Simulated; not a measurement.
**C6H5Cu: density, localisation and related maps**

```yaml
atoms:
  - { symbol: Cu, position_ang: [-0.8284, -3.0674, -0.6023] }
  - { symbol: C, position_ang: [-0.3414, -1.2808, -0.2493] }
  - { symbol: C, position_ang: [-0.6331, -0.6856, 0.9794] }
  - { symbol: C, position_ang: [-0.2745, 0.6311, 1.2402] }
  - { symbol: C, position_ang: [0.3836, 1.3793, 0.2763] }
  - { symbol: C, position_ang: [0.6808, 0.8034, -0.9493] }
  - { symbol: C, position_ang: [0.3216, -0.5134, -1.2088] }
  - { symbol: H, position_ang: [-1.1470, -1.2455, 1.7533] }
  - { symbol: H, position_ang: [-0.5117, 1.0726, 2.2026] }
  - { symbol: H, position_ang: [0.6637, 2.4070, 0.4793] }
  - { symbol: H, position_ang: [1.1955, 1.3805, -1.7105] }
  - { symbol: H, position_ang: [0.5677, -0.9363, -2.1769] }
```

Geometry: PBE0-D4/def2-TZVP.

Level of theory: RKS PBE0-D4/def2-TZVPP.

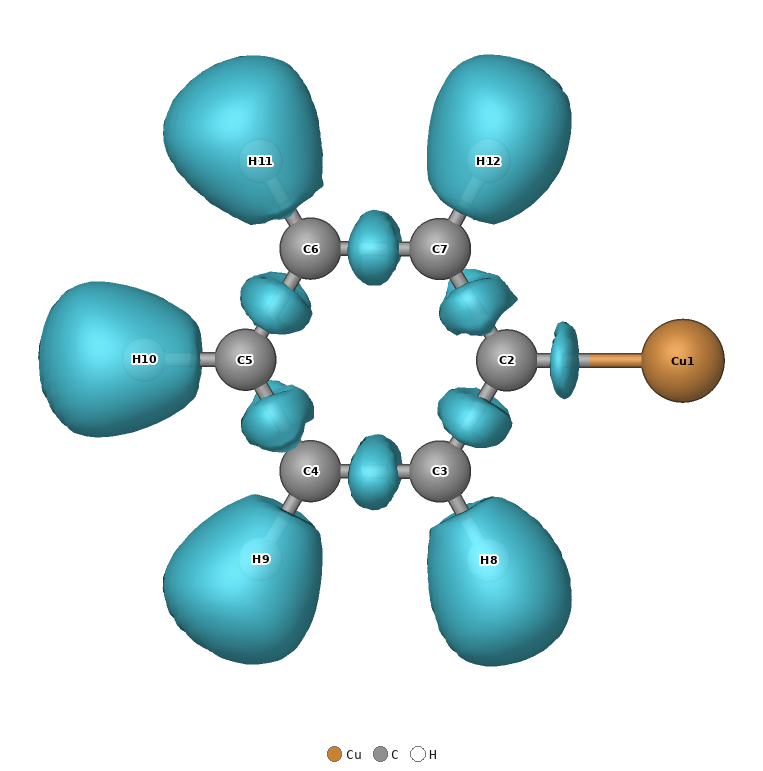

Figure 1. Isosurface of the electron localisation function at 0.8 (cyan), seen across its widest extent. Only the valence region is drawn (cores and ρ < 0.01 e/Å³ removed).

> Describe the localisation domains.

The surface consists of six regions between bonded C–C atoms (shared pairs), five regions around hydrogen nuclei and one lobe of the valence shell of C pointing towards Cu (polar bonds).


C–C (1.39 Å): the ELF peaks at about 0.95 between the atoms, as expected for localised, covalent bonding. C–Cu (1.89 Å): the ELF peaks at about 0.90 in the valence shell of C, 0.7 Å from its nucleus, and is about 0.40 at the midpoint.

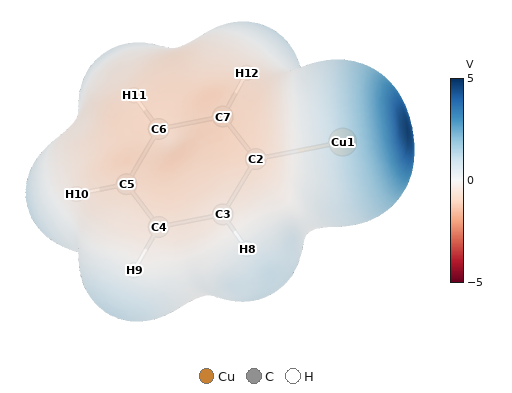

Figure 2. The electrostatic potential painted on the density surface at 0.004 e/bohr³, seen at a tilt; red is negative and blue positive.

> Which sites attract a positive test charge, and which a negative one?

A positive charge is drawn to the negative regions and a negative charge to the positive ones. The most negative region (about −1.1 V) lies over the π face of the C atoms, the most positive (about +4.6 V) over Cu1.

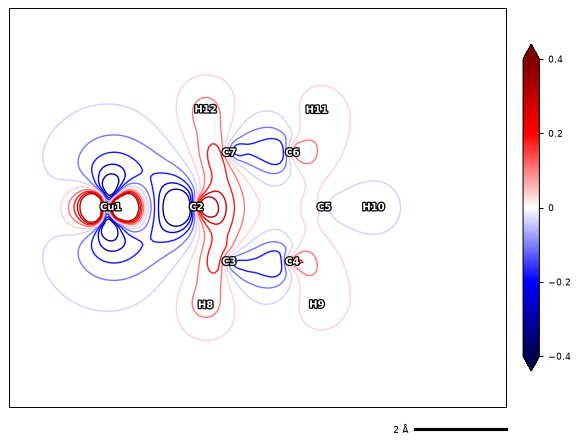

Figure 3. One frontier orbital on the molecular plane (values in Å⁻³ᐟ²; the overall sign is arbitrary).

> Which orbital is it: HOMO or LUMO?

The HOMO, at −6.40 eV. Its weight (Hirshfeld) is mainly on Cu1 (about 65 %) and C2 (about 20 %).

The PBE0-D4/def2-TZVPP single point behind this (12 atoms in its input) needed 11 s of wall time on one NVIDIA H100 GPU, with 2 threads of AMD EPYC 7R13. Command: `dft run in.yaml --threads 2 --pin off --events-out ev --progress --plain --max-ram 32768MiB --backend cuda --devices 0, --max-vram 18GiB`. The host and GPU were shared with other jobs. The program was a development build.
